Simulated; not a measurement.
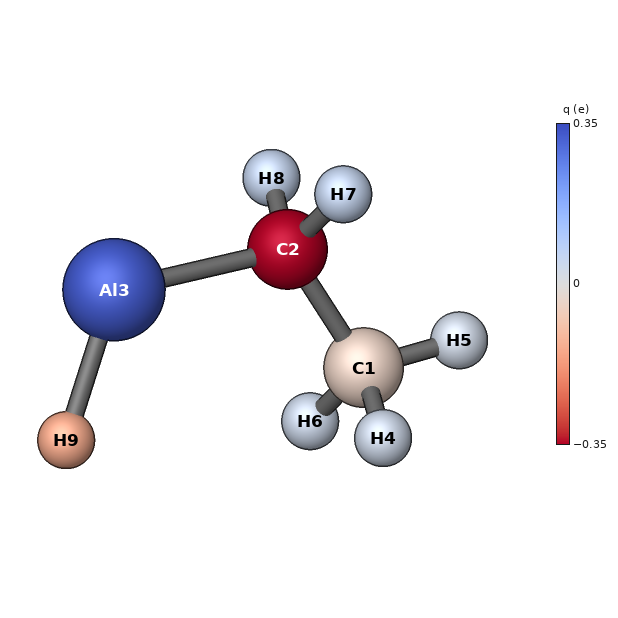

Atoms are coloured by their Mulliken charges. Charge 0, doublet. Computed geometry: PBE-D4/def2-SVP optimisation. No frequency run is at hand to confirm it as a minimum. Properties computed with UKS PBE-D4/def2-SVP.

Which atom carries the highest charge (most positive or least negative)?

Al3 (0.32 e).

And the lowest?

C2 (−0.35 e).

List the Mulliken charges.

| atom | value (e) |
| --- | --- |
| C1 | −0.04 |
| C2 | −0.35 |
| Al3 | 0.32 |
| H4 | 0.03 |
| H5 | 0.03 |
| H6 | 0.04 |
| H7 | 0.05 |
| H8 | 0.05 |
| H9 | −0.14 |

Mulliken values depend strongly on the basis set and can even reverse the polarity of a bond.

Timing: the run behind this (9 atoms in its input) took 7.5 s of wall time on 2 threads of AMD EPYC 7R13. The host was shared with other jobs. The program was a development build.
